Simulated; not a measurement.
# C4H5FO: single point from an input written key by key

The task is a single point from an input written key by key, for C4H5FO.

Computed with an electronic-structure code through its Python package. Level of theory: MP2/def2-SVP.

### 1 The system

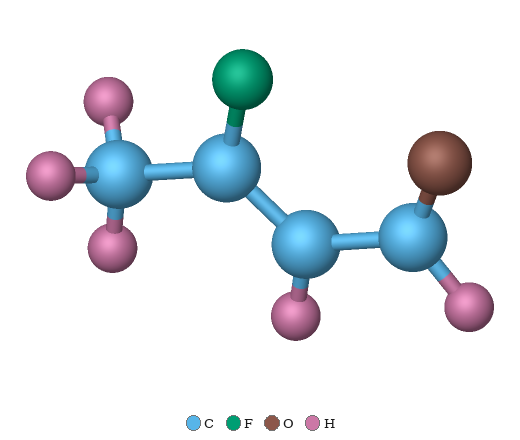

The structure that the script starts from, seen from a chosen angle (carbon blue, fluorine teal, oxygen brown, hydrogen pink).

No structure file is read: the coordinates are typed or built in the script.

### 2 Script

c4h5fo_deck.py

```python
"""Run C4H5FO from an input written out key by key."""

import dft
import numpy as np

deck = {
    "crystal": {
        "periodic": [False, False, False],
        "atoms": [
            {"symbol": "C", "position_ang": [-1.7677, 0.0388, 0.032]},
            {"symbol": "C", "position_ang": [-0.3277, -0.1178, 0.3951]},
            {"symbol": "F", "position_ang": [-0.0549, -0.5297, 1.6532]},
            {"symbol": "C", "position_ang": [0.6761, 0.1279, -0.4565]},
            {"symbol": "C", "position_ang": [2.1017, -0.0293, -0.0907]},
            {"symbol": "O", "position_ang": [2.5108, -0.3919, 1.0024]},
            {"symbol": "H", "position_ang": [-2.2869, -0.917, 0.1507]},
            {"symbol": "H", "position_ang": [-2.2399, 0.7715, 0.6934]},
            {"symbol": "H", "position_ang": [-1.9022, 0.3746, -1.0011]},
            {"symbol": "H", "position_ang": [0.4894, 0.4589, -1.4704]},
            {"symbol": "H", "position_ang": [2.8012, 0.214, -0.9081]},
        ],
    },
    "basis": {"gaussian": {"orbitals": "def2-SVP"}},
    "correlation": {"method": "mp2"},
    "output": {"forces": True},
}
session = dft.Session.from_dict(deck)
report = session.plan(threads=1).execute().report

print("reference energy %16.6f eV" % report["reference_energy_ev"])
print("total energy     %16.6f eV" % report["free_energy_ev"])
print("occupied orbitals outside the frozen core (up, down):", report["n_occupied"], " frozen:", report["n_frozen"], " virtual:", report["n_virtual"])
symbols = ["C", "C", "F", "C", "C", "O", "H", "H", "H", "H", "H"]
parts = report["correlation"]
for name in ("random_phase", "coupled_cluster", "perturbative"):
    if name in parts:
        print(f"{name:16s} {parts[name]['energy']['hartree']:12.7f} Ha")
if "second_order" in parts:
    pair = parts["second_order"]
    print(f"MP2 same spin {pair['same_spin']['hartree']:.7f} Ha, opposite spin {pair['opposite_spin']['hartree']:.7f} Ha")
field = report["mean_field"]
print("<S^2> =", round(abs(field["state"]["spin_squared"]), 4), " all-electron relativity setting:", field["relativity"])
print("passes:", field["passes"])
if "symmetry" in field:
    print("occupied orbitals by irrep:", field["symmetry"]["occupied"])

forces = np.array(report["forces_ev_ang"])
print("largest force", round(float(np.linalg.norm(forces, axis=1).max()), 4), "eV/A, rms", round(float(np.sqrt((forces ** 2).mean())), 4))
charges = report["charge_distribution"]
dipole = np.array(charges["dipole_moment_e_ang"]) * 4.803205
print("dipole (D): {:.3f} {:.3f} {:.3f}, length {:.3f}".format(*dipole, np.linalg.norm(dipole)))
print("atom  Mulliken   Lowdin")
for symbol, m, l in zip(symbols, charges["mulliken_charges_e"], charges["lowdin_charges_e"]):
    print(f"{symbol:4s} {m:9.3f} {l:8.3f}")
```

### 3 The input behind the calls

The engine receives this input:

```yaml
crystal:
  periodic: [false, false, false]
  atoms:
    - { symbol: C, position_ang: [-1.7677, 0.0388, 0.032] }
    - { symbol: C, position_ang: [-0.3277, -0.1178, 0.3951] }
    - { symbol: F, position_ang: [-0.0549, -0.5297, 1.6532] }
    - { symbol: C, position_ang: [0.6761, 0.1279, -0.4565] }
    - { symbol: C, position_ang: [2.1017, -0.0293, -0.0907] }
    - { symbol: O, position_ang: [2.5108, -0.3919, 1.0024] }
    - { symbol: H, position_ang: [-2.2869, -0.917, 0.1507] }
    - { symbol: H, position_ang: [-2.2399, 0.7715, 0.6934] }
    - { symbol: H, position_ang: [-1.9022, 0.3746, -1.0011] }
    - { symbol: H, position_ang: [0.4894, 0.4589, -1.4704] }
    - { symbol: H, position_ang: [2.8012, 0.214, -0.9081] }
basis:
  gaussian:
    orbitals: def2-SVP
correlation:
  method: mp2
output:
  forces: true
```

### 4 Launch

Started as:

```bash
> python c4h5fo_deck.py
```

The program printed:

```text
reference energy     -8936.036767 eV
total energy         -8960.393724 eV
occupied orbitals outside the frozen core (up, down): [17, 17]  frozen: 6  virtual: [86, 86]
MP2 same spin -0.2293761 Ha, opposite spin -0.6657256 Ha
<S^2> = 0.0  all-electron relativity setting: none
passes: {'evaluations': 14, 'products': 37}
occupied orbitals by irrep: [{'A': 23}, {'A': 23}]
largest force 1.2198 eV/A, rms 0.3725
dipole (D): -2.766 0.984 -2.822, length 4.073
atom  Mulliken   Lowdin
C       -0.036    0.033
C        0.234   -0.043
F       -0.218    0.106
C       -0.225   -0.172
C        0.210   -0.039
O       -0.217    0.055
H        0.071    0.022
H        0.071    0.022
H        0.059    0.020
H        0.046    0.023
H        0.006   -0.028
```

It took 6.6 s on 1 thread of Intel Xeon 6975P-C (Granite Rapids), shared host; peak memory 0.31 GiB.

### 5 The run's own record

The report of the run holds:

```csv
item,value
SCF cycles in all,22
orbitals (without the frozen core),103
total energy (eV),-8960.39372
```

### 6 Results

| quantity | value |
| --- | --- |
| total energy | -8960.3937 eV |
| largest force | 1.220 eV/Å |
| dipole moment | 4.07 D |

Forces reach 1.22 eV/Å, so the atoms aren't at rest. Reading the output:
- Total energies depend on the basis set; only differences at equal settings carry meaning.
- The geometry is a force-field or estimated start, not a minimum of this method, and the basis set is short of its limit.
- The Löwdin charges here are taken after orthogonalising the functions within each atom; they differ from plain Löwdin charges, and their signs can be unphysical.
